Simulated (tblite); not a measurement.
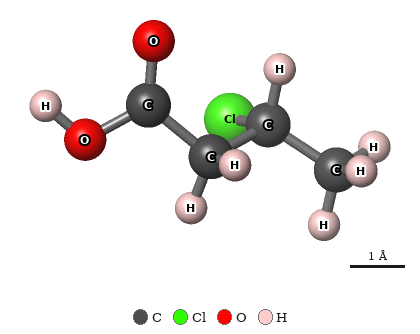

The structure as given in the input (ball-and-stick view, seen at a tilt). Bond lengths as drawn: C–C 1.51 to 1.52 Å, C–Cl 1.80 Å, C–H 1.09 Å, C–O 1.20 to 1.33 Å and H–O 0.97 Å.

## C₄H₇ClO₂: molecular dynamics

The run: molecular dynamics of C₄H₇ClO₂ (3-chlorobutyric acid), SMILES C[C@@H](Cl)CC(=O)O. Method and program: GFN2-xTB Langevin dynamics, gas phase (tblite 0.8.0).

Output:
```
t/fs     T/K   E - E0/eV
     0.0    773.9    -0.0000
   525.0    826.7     1.3052
  1050.0    604.4     1.5195
  1575.0   1329.4     1.6516
  2100.0    837.7     1.6110
  2625.0   1348.2     1.3867
  3150.0    920.7     2.0127
  3675.0    569.7     1.7298
  4200.0    524.1     1.3638
  4725.0    808.4     1.8938
  5250.0    794.3     1.3302
  5775.0    780.8     1.3991
  6300.0    832.9     1.3274
  6825.0    810.2     1.3792
  7350.0    945.1     1.1583
  7875.0    766.2     0.9198
  8400.0   1009.2     1.6272
  8925.0    877.1     1.9288
  9450.0    780.2     1.7498
  9975.0    753.9     1.0739
 10500.0    549.9     1.1860
 11025.0    888.5     1.2112
 11550.0    759.7     1.7282
 12075.0   1061.6     1.3884
 12600.0    845.8     1.2792
```

Trajectory as extended XYZ (Å, eV, eV/Å), 15 of the 25 frames kept, from step=0 to step=8400:
```
14
Properties=species:S:1:pos:R:3:forces:R:3 step=0 time_fs=0.0 energy=-675.73847 temperature=773.9
C     2.0688    0.2351    0.0952   -0.0020   0.0010   0.0010
C     0.6026    0.4235    0.4330   -0.0020  -0.0020   0.0000
Cl    0.1430    2.1338    0.1287    0.0000   0.0010   0.0000
C    -0.3120   -0.4686   -0.3988    0.0010  -0.0010  -0.0010
C    -1.7399   -0.3915    0.0981    0.0020   0.0010   0.0020
O    -2.0688   -0.3774    1.2518   -0.0010   0.0000  -0.0020
O    -2.6142   -0.3606   -0.9099    0.0010   0.0000   0.0010
H     2.2424    0.4195   -0.9623    0.0010  -0.0010   0.0010
H     2.6804    0.9237    0.6720    0.0040  -0.0010  -0.0010
H     2.3724   -0.7826    0.3315    0.0000   0.0010  -0.0010
H     0.4137    0.2523    1.4961   -0.0020   0.0000   0.0000
H    -0.2835   -0.1921   -1.4527   -0.0010   0.0000   0.0010
H     0.0165   -1.5063   -0.2961   -0.0010   0.0000   0.0000
H    -3.5240   -0.3106   -0.5752    0.0000   0.0000   0.0000
14
Properties=species:S:1:pos:R:3:forces:R:3 step=700 time_fs=1050.0 energy=-674.21895 temperature=604.4
C     1.9434    1.6058    0.9301    1.0420  -2.3230  -0.9010
C     0.5028    1.8762    1.0294   -1.1490   4.0250  -0.9230
Cl   -0.1892    2.2711   -0.5474    0.0250   0.7440  -1.7080
C    -0.5465    0.9945    1.5063   -0.3880  -5.0030   2.1090
C    -2.0384    1.3358    1.7634    0.9900  -1.8070   1.1200
O    -2.5708    2.3822    1.8800   -0.2350   1.0080  -0.2560
O    -2.7101    0.1476    2.0622    2.1290   0.9280  -0.9330
H     2.0880    0.6447    1.3472    0.2800  -1.7390   0.2940
H     2.3134    1.5122   -0.1063   -0.1890   0.4500   0.4810
H     2.5946    2.1623    1.5493    0.3050   1.4070   0.1650
H     0.5009    2.8566    1.5372   -0.7600  -0.0300   0.3100
H    -0.7050    0.0326    0.8003    0.7620   1.7270   1.3340
H    -0.0381    0.5792    2.5087   -1.6880   0.2850  -1.3750
H    -3.5719    0.3329    2.3937   -1.1240   0.3290   0.2820
14
Properties=species:S:1:pos:R:3:forces:R:3 step=1050 time_fs=1575.0 energy=-674.08684 temperature=1329.4
C     1.4417    2.5555    1.5683    0.6100   0.2810  -2.4610
C    -0.0044    2.3213    1.0405    1.6410  -0.6660   2.5750
Cl    0.2894    1.2630   -0.3346   -1.1710  -0.8410  -0.3390
C    -0.8757    1.7823    2.2836    1.8290   2.4800   0.6330
C    -2.1891    2.5276    2.2817   -0.9470  -2.1140   0.8850
O    -2.3155    3.6328    1.8964   -0.0230   1.6100  -0.8140
O    -3.2082    1.8618    2.8781    0.8060  -0.9800  -0.0050
H     1.3643    3.5809    2.0013    1.0110  -1.1340   0.0810
H     1.8458    1.7229    2.1680   -0.3230   0.8470  -0.0300
H     2.0618    2.5259    0.5186   -0.7390   0.6780   2.7840
H    -0.2050    3.3010    0.6628   -1.3310   0.2560  -0.2440
H    -0.6316    0.7588    2.4739   -1.0960  -0.7920  -0.5810
H    -0.4415    2.2017    3.3460   -0.3990  -0.2190  -2.3000
H    -4.0941    2.2409    2.8762    0.1320   0.5940  -0.1850
14
Properties=species:S:1:pos:R:3:forces:R:3 step=1750 time_fs=2625.0 energy=-674.35178 temperature=1348.2
C     0.7215    2.6742    4.8429    1.6100   0.1130   0.5500
C     0.3608    1.7439    3.7170    2.2170  -1.9240  -2.4080
Cl    1.4690    0.1128    3.9174   -1.0880   1.5070  -0.0570
C    -1.0860    1.3526    3.5311   -0.6090   3.1700  -1.4520
C    -1.6505    1.7033    2.0471    0.1040  -0.7930  -0.3460
O    -2.3305    2.6618    1.7637    0.7880  -0.7510   0.9200
O    -1.2909    0.8107    1.0886    0.4660  -0.0880   1.2170
H     1.7006    3.2782    4.6338   -1.7370  -1.2600   0.3490
H    -0.0483    3.3827    5.1446   -0.0510  -0.0110  -0.4640
H     0.8700    2.0175    5.7227    0.2150   0.5700  -0.2600
H     0.7595    2.0431    2.6878   -0.3080   0.0290   1.3640
H    -1.5018    0.5257    4.0375    0.0160  -1.1740  -0.1410
H    -1.4346    2.2320    4.0624   -1.3300   0.1900   0.2890
H    -1.5069    0.9926    0.1579   -0.2920   0.4220   0.4390
14
Properties=species:S:1:pos:R:3:forces:R:3 step=2450 time_fs=3675.0 energy=-674.00870 temperature=569.7
C     0.0787    1.6349    3.1032    1.8060   0.7540   1.6250
C    -0.2869    1.6334    1.7016   -0.9940  -0.2960  -0.6760
Cl    1.3215    1.6616    1.0341    0.7480  -0.0440  -2.0000
C    -1.1842    0.5173    1.2138    0.0930  -1.1960  -0.9990
C    -2.7858    0.5727    1.5843    2.5740  -0.4210   2.5400
O    -3.6204   -0.1436    1.1695   -0.7810  -0.8220  -2.1530
O    -3.0673    1.1731    2.7936    4.4520   1.0070  -1.5460
H     0.7331    0.7690    3.2345   -0.0970   0.2470   0.7930
H     0.6176    2.6045    3.3124   -0.0620  -1.0770  -0.0520
H    -0.7284    1.6659    3.7455   -1.7730  -0.4690   1.4130
H    -0.8528    2.4717    1.4986   -0.5950   2.5900  -0.8760
H    -0.9039    0.3407    0.1052   -1.3860   0.5320   1.2730
H    -0.6652   -0.3520    1.6500   -1.1730  -0.4720   0.2600
H    -3.9434    1.1899    3.0479   -2.8120  -0.3350   0.3980
14
Properties=species:S:1:pos:R:3:forces:R:3 step=3150 time_fs=4725.0 energy=-673.84468 temperature=808.4
C     0.7055    1.7852    4.0949   -2.1240   1.0930   3.8730
C     0.5028    0.9458    2.9136    2.7110   3.3310  -3.6540
Cl    2.1610    0.6603    1.9527   -0.1040   0.2660   0.6860
C     0.0362   -0.3777    3.0791   -4.4710  -0.7860   1.0640
C    -1.4126   -0.1825    3.6838   -1.0950  -3.7300  -1.2100
O    -1.8487    0.5191    4.5256   -0.0640   0.1560  -0.1070
O    -2.2121   -1.2928    3.1013    0.5290   1.8570   1.7620
H     1.2949    2.7046    4.2470    1.0710  -1.2600  -1.0210
H    -0.2298    2.3674    4.4987    0.2970  -1.3480  -1.3860
H     0.7707    1.0458    4.9428    0.9160   0.9570  -0.4390
H     0.0626    1.4518    2.0315   -0.4490   0.0900   0.7150
H    -0.2297   -0.8793    2.1473    0.8750  -0.4180   0.2640
H     0.5254   -0.8730    3.8846    0.6510  -0.9720   0.0620
H    -3.0635   -1.5140    3.5868    1.2580   0.7630  -0.6090
14
Properties=species:S:1:pos:R:3:forces:R:3 step=3500 time_fs=5250.0 energy=-674.40830 temperature=794.3
C     0.8950   -0.6292    4.0695   -0.8430   0.5960  -4.0750
C     0.4602    0.4214    2.9144   -0.3390  -2.0800   0.5280
Cl    1.6864    1.0251    1.8090    1.1020  -0.0380   0.1590
C    -0.5572   -0.3515    1.9422    0.5730  -0.4110   0.0820
C    -1.8577    0.3075    2.2931   -3.3170   2.4620  -3.1220
O    -2.4883    1.0818    1.4851    2.5390  -2.9280   3.2850
O    -2.3445    0.0590    3.5225    1.4440  -0.6470  -0.5240
H     1.5887   -0.2516    4.7601    0.5930   0.3740   0.6700
H    -0.0249   -1.0281    4.4736    0.1040   0.1680   0.2930
H     1.3053   -1.3382    3.3378    0.4790  -0.5490   1.1760
H     0.1129    1.3279    3.3647   -0.8520   0.3490   0.2080
H    -0.2676   -0.1070    0.8586   -0.6810  -0.3910   1.5000
H    -0.5325   -1.5399    2.0592   -0.1380   2.5670   0.0510
H    -3.0866    0.5880    3.7934   -0.6640   0.5270  -0.2300
14
Properties=species:S:1:pos:R:3:forces:R:3 step=4200 time_fs=6300.0 energy=-674.41103 temperature=832.9
C     1.5002   -1.4452    3.2844    0.1940  -1.0010   1.2130
C     1.3713   -0.2465    2.4270   -0.6510  -0.0580  -1.8370
Cl    3.0613    0.0469    1.5671   -1.5350  -0.1090   0.7510
C     0.3059   -0.4900    1.2682    2.9600   2.5790  -1.9380
C    -1.0130   -0.9988    1.5489    1.5710  -0.9650   2.4700
O    -1.9768   -0.7526    0.9714   -4.4150   1.5960  -4.1550
O    -1.1519   -1.6514    2.6581    1.0150  -1.8260   3.1190
H     1.3863   -2.3997    2.7924    0.6830  -0.0140  -0.7250
H     2.3539   -1.4120    3.9332    1.3460  -0.0100  -0.4580
H     0.8106   -1.5998    4.0858   -1.6010   0.8300   0.3010
H     1.1256    0.6670    2.9741    0.2960  -0.1180  -0.1060
H    -0.0342    0.5221    0.7669    1.2230  -1.3140   0.7660
H     0.8766   -1.0223    0.4307   -1.0020   0.3320   1.0680
H    -2.0617   -1.8368    2.9461   -0.0830   0.0780  -0.4700
14
Properties=species:S:1:pos:R:3:forces:R:3 step=4900 time_fs=7350.0 energy=-674.58018 temperature=945.1
C     2.4113   -3.4829    3.4234   -0.4490  -1.6130  -1.4370
C     1.9059   -2.6371    2.2683    2.5210   1.0230  -0.1240
Cl    2.8160   -3.3940    0.7925   -0.8300   0.6470   0.6250
C     0.4552   -2.5471    2.0452   -1.3830  -0.1820   0.7910
C    -0.1592   -1.4637    2.9300   -3.7020  -3.7350  -1.5050
O     0.4664   -0.7735    3.6040    2.0920   2.9990   2.3410
O    -1.5814   -1.5150    3.0404    2.1890  -0.1790  -0.5590
H     1.9541   -3.3279    4.3745   -0.8750   0.1180   0.3020
H     2.2039   -4.5574    3.0083    0.7550   1.5580   1.4430
H     3.4510   -3.2523    3.6059    0.3400  -0.4930  -0.3520
H     2.3263   -1.5756    2.3174   -0.4020  -1.1760  -0.0530
H     0.2500   -2.3593    1.0605   -0.0730   1.9010  -3.0030
H    -0.0876   -3.4744    1.9420   -0.2440  -0.9550   1.6880
H    -1.8590   -0.9505    3.7754    0.0600   0.0870  -0.1570
14
Properties=species:S:1:pos:R:3:forces:R:3 step=5250 time_fs=7875.0 energy=-674.81862 temperature=766.2
C     2.5339   -2.9371    5.7286    0.3040   2.0740   1.2330
C     2.7379   -2.4969    4.2828    0.4370  -0.0380   1.2020
Cl    3.1312   -3.9789    3.4153    0.2490   0.0220  -0.6670
C     1.5018   -1.7751    3.7881   -0.6830   1.3940  -0.2940
C     1.8362   -0.2836    3.4982    1.6100  -1.5910   1.0510
O     3.0180    0.0309    3.6322   -2.8450   1.3950  -0.7510
O     0.7043    0.3749    3.1690    1.4970  -0.4580   0.4970
H     2.1628   -2.0337    6.2621   -0.0790  -0.3970  -0.1330
H     1.8096   -3.6935    5.8419   -0.6030  -0.9700   0.0410
H     3.4472   -3.1544    6.3013   -0.1320  -0.4200  -0.7240
H     3.5858   -1.7588    4.3830   -0.4730  -0.8460  -0.9870
H     0.9260   -2.0048    2.9026    0.5710  -1.0580  -0.6560
H     0.7077   -1.8270    4.5287    0.0110   0.2070   0.4490
H     0.8111    1.3203    3.2473    0.1360   0.6870  -0.2610
14
Properties=species:S:1:pos:R:3:forces:R:3 step=5950 time_fs=8925.0 energy=-673.80967 temperature=877.1
C     4.1200   -2.0574    6.3037    2.7220  -0.8550  -1.8730
C     3.4748   -2.2874    4.9507    6.5690  -0.2170  -2.6710
Cl    4.1959   -3.9142    4.1579   -0.5900   1.2180   0.7730
C     2.0804   -2.2548    4.7936   -3.8800   1.3070   0.4450
C     1.6834   -0.8922    4.1560    1.3750   2.6580   0.8690
O     1.6708    0.2621    4.6619   -0.3120  -4.0280  -0.7750
O     1.6769   -1.0295    2.8623   -0.5930  -0.4310  -1.0840
H     3.8354   -1.0690    6.4940   -0.2990   1.0890   1.2320
H     4.0706   -2.8314    7.0059   -1.5290  -0.7290   1.1830
H     5.2679   -2.1146    6.2182   -1.2870   0.7410  -0.5220
H     3.9821   -1.4977    4.2294   -0.5530  -1.3110   1.0270
H     1.6910   -3.1658    4.2206   -0.0420   1.5490   1.2200
H     1.8382   -1.9425    5.8063   -1.5510  -1.5020   0.6220
H     1.4956   -0.1873    2.4396   -0.0300   0.5130  -0.4450
14
Properties=species:S:1:pos:R:3:forces:R:3 step=6650 time_fs=9975.0 energy=-674.66453 temperature=753.9
C     3.6387   -5.1407    5.6417   -0.2840  -3.7490  -1.4750
C     4.4116   -4.4345    4.5141   -0.3510  -0.8490   0.7410
Cl    4.8477   -5.7289    3.2937   -0.0210   0.6690   0.3330
C     3.5967   -3.3037    3.8316    0.1820   0.0580   0.4420
C     2.4954   -2.7043    4.7433   -1.3620  -1.3460  -2.9670
O     2.6104   -2.2929    5.8404    0.3530   0.5250   1.0770
O     1.2184   -2.7508    4.1256    2.7600  -0.2070   0.5830
H     3.3469   -4.5108    6.3554   -1.5800   3.2770   2.2320
H     2.7408   -5.7425    5.2750    0.8650   1.2110  -0.1360
H     4.0339   -5.9105    6.3589    1.2580   0.2540  -1.4270
H     5.3321   -3.9701    4.8557    0.2670  -0.4650   0.2690
H     4.3281   -2.4883    3.6222   -0.7050  -0.4280  -0.1400
H     3.2376   -3.7716    2.9116   -0.4970   0.7090   0.1140
H     0.6307   -2.4904    4.8236   -0.8850   0.3410   0.3570
14
Properties=species:S:1:pos:R:3:forces:R:3 step=7350 time_fs=11025.0 energy=-674.52725 temperature=888.5
C     5.0867   -3.9019    6.6741    0.8050   5.1030  -0.3960
C     5.2080   -3.3797    5.2314   -0.7210   0.9230  -0.9870
Cl    6.8198   -3.9386    4.5230   -0.6030   0.5690   0.5960
C     4.1535   -3.7584    4.1103    1.0120  -2.9270  -0.3060
C     3.1469   -2.7136    3.7640    1.3260   0.3990   1.3330
O     3.0221   -1.7611    4.4886   -0.9490   0.5540  -0.6100
O     2.6464   -2.9429    2.5750   -0.8030   0.7990  -1.2370
H     5.2249   -4.8754    6.5984    0.2070  -4.2420   0.5200
H     5.7682   -3.3799    7.4181    0.2490  -0.8440  -1.3410
H     4.2050   -3.4769    7.0561   -1.8750  -0.4450   0.2040
H     5.0571   -2.2631    5.1898    1.0620  -0.7250   0.3090
H     4.7773   -3.8944    3.1770   -0.6210   0.1260   0.7110
H     3.6334   -4.7852    4.1977    0.7360   1.3830   0.3380
H     2.2316   -2.1686    2.1038    0.1740  -0.6710   0.8670
14
Properties=species:S:1:pos:R:3:forces:R:3 step=7700 time_fs=11550.0 energy=-674.01022 temperature=759.7
C     4.9850   -4.5395    5.7248   -1.4390  -3.1390  -0.3070
C     4.3962   -4.1133    4.3781    1.4750   1.1620  -0.6310
Cl    5.4395   -4.7915    3.0528    1.1230   0.4840  -0.0790
C     3.1284   -4.8759    4.0523   -2.2780   2.2290   2.5680
C     2.1217   -4.1384    3.1772    0.4660  -2.4840   0.9690
O     2.3742   -3.1252    2.6910    0.2000   4.2190  -1.6580
O     1.0579   -4.8880    2.8665    0.2640  -0.9330   0.2750
H     4.7769   -5.6919    5.6482    0.1100   1.4570   0.6050
H     6.0803   -4.6387    5.8851   -0.9620   1.4670  -0.0440
H     4.2645   -4.1765    6.5100    1.5220  -0.0770  -0.4560
H     4.4266   -2.9866    4.1547   -0.4700  -1.4530   0.5310
H     3.4475   -5.6027    3.4233    0.4680  -2.9610  -1.2600
H     2.5653   -5.2019    4.9566    0.5450  -0.0670  -0.3690
H     1.3771   -5.7871    3.0860   -1.0220   0.0960  -0.1440
14
Properties=species:S:1:pos:R:3:forces:R:3 step=8400 time_fs=12600.0 energy=-674.45926 temperature=845.8
C     6.0974   -4.2202    0.9903    2.6290  -1.1510  -0.2950
C     5.0519   -4.3597    2.0208   -1.3420   0.3650   0.0590
Cl    3.7143   -3.1540    1.7406   -0.1320   0.0500  -0.2010
C     4.4372   -5.7337    2.1502   -0.6780  -0.5590   2.6210
C     3.3768   -6.0550    3.3828    0.1140  -0.5290  -0.8110
O     3.2560   -7.2100    3.7261    0.3100   1.2570  -0.6860
O     2.5855   -5.1362    3.9674    0.4230  -0.7420  -0.2380
H     6.6835   -3.2499    1.0923   -1.0140  -1.2790  -0.5960
H     6.8213   -5.0810    1.1332   -0.0620   0.9630   0.7550
H     5.8318   -4.5648    0.0138   -0.8550   1.0910  -0.9500
H     5.4888   -3.9797    2.9026    0.3360   0.0290   1.5150
H     4.0180   -6.0603    1.2071   -0.2060  -0.1440   0.0940
H     5.1965   -6.4388    2.5275    0.1250   0.1360  -0.7430
H     2.9118   -4.2574    4.1438    0.3500   0.5130  -0.5240
```

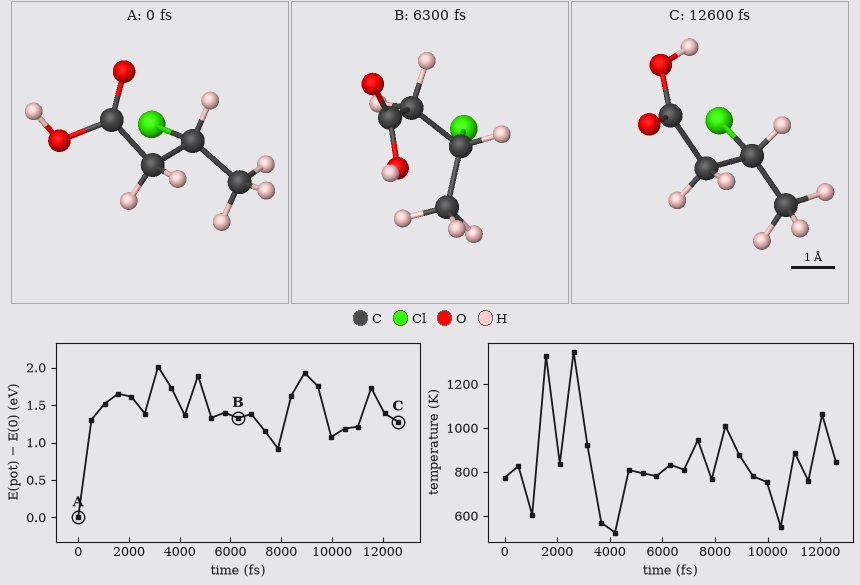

Frames of the molecular dynamics (ball-and-stick, seen at a tilt) above the curves, on which the letters mark them. The trajectory kept here has 25 frames over 12600 fs. The temperature starts at 774 K, ranges from 524 to 1348 K and averages 837 K over the second half. The potential energy ends 1.279 eV above its first value. After an unweighted best fit of the last frame on the first, the root-mean-square displacement is 1.20 Å, and O6 has moved furthest (1.96 Å).

This output came from the following input.

The input:
```
{"job": {"dt": 1.5, "steps": 8000, "equilibration": 400, "friction": 0.005, "h_mass": 4.0, "temperature": 900, "xc": "GFN2-xTB", "basis": "xTB", "kind": "md"}, "charge": 0, "multiplicity": 1}
C      2.068773     0.235076     0.095166
C      0.602628     0.423481     0.433047
Cl     0.142961     2.133810     0.128687
C     -0.312028    -0.468584    -0.398808
C     -1.739919    -0.391514     0.098124
O     -2.068756    -0.377410     1.251775
O     -2.614204    -0.360648    -0.909871
H      2.242416     0.419532    -0.962293
H      2.680360     0.923691     0.671961
H      2.372366    -0.782633     0.331512
H      0.413713     0.252349     1.496063
H     -0.283508    -0.192079    -1.452731
H      0.016470    -1.506322    -0.296125
H     -3.523984    -0.310640    -0.575171
```

The first line tells a small driver script what to run in tblite; the rest is the geometry in Å.

Launched with:
```bash
OMP_NUM_THREADS=1 python <driver script> task.json out
```

Key numbers:

- outcome: finished
- mean temperature over the second half: 837 K
- trajectory: 25 frames kept, 12600 fs
- hardware: 1 CPU thread, shared host
- wall time: 52 s
- peak memory: 0.35 GiB

Hardware used: one thread of Arm Neoverse V1. The machine was shared with other jobs.
